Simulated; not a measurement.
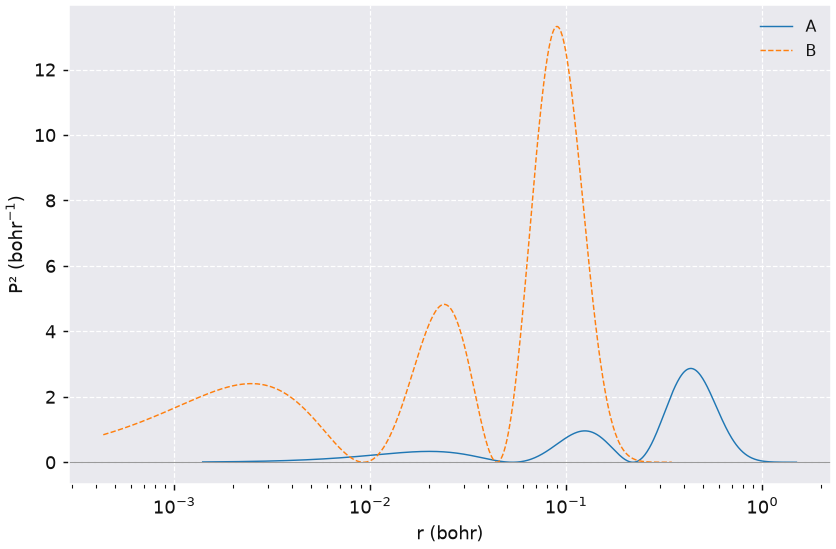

Two nuclei with the same 16 electrons, [Ne] 3s2 3p4 (high spin), were computed: Kr²⁰⁺; Lv¹⁰⁰⁺. Theory: scalar-relativistic Kohn-Sham, PBE, spin-polarised, spherical densities, point nucleus (computed with the in-house radial solver).

The plot shows P² of the 3s up orbital in both runs (large components where relativistic).

Question: Assign A and B.

Answer: A is Kr²⁰⁺ (⟨r⟩ = 0.463 bohr, eigenvalue −936.0 eV); B is Lv¹⁰⁰⁺ (⟨r⟩ = 0.0955 bohr, eigenvalue −21.49 keV). The larger nuclear charge pulls the orbital in.

Timing: of two timed runs behind this, the shorter took 0.18 s of wall time and the longer 0.21 s, on one thread of Arm Neoverse N1. The hosts were shared with other jobs, which can slow a run.
